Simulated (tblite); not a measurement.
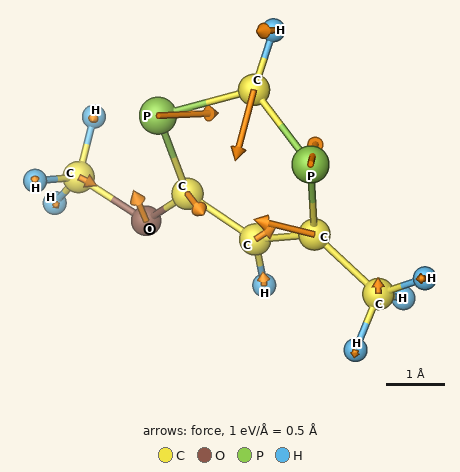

Starting geometry of C₆H₈OP₂ with the computed forces as orange arrows. A ball-and-stick model, seen at a tilt.

Method: GFN2-xTB geometry optimisation, gas phase in tblite. 

Q: Is this structure relaxed? If not, where do the atoms go?

A: It isn't relaxed: the largest force vector, on a P atom, is 3.20 eV/Å. The final displacements follow the starting forces only in part (cosine between the two patterns 0.53). The energy falls by 44.4 kcal/mol in 66 geometry steps. The largest move after the best rigid fit is that of an H atom, 0.81 Å. Largest moves by element: H 0.81 Å, P 0.56 Å, C 0.14 Å, O 0.04 Å. Some distances before and after: C–P 1.834 → 1.723 Å, C–P 1.853 → 1.751 Å, C–C 1.417 → 1.377 Å, C–C 1.430 → 1.393 Å. Among the angles between lasting bonds that change: P–C–P 118.2° → 133.6°, P–C–H 120.9° → 112.6°, P–C–H 120.2° → 113.8°. Groups turn about C–P by about 55°, C–P by about 55°, C–P by about 25°.

Time and hardware: the GFN2-xTB geometry optimisation behind this (17 atoms in its input) needed 0.89 s of wall time on one thread of Arm Neoverse N1, with a peak memory of 0.18 GiB. The host was shared, so the time is rough.
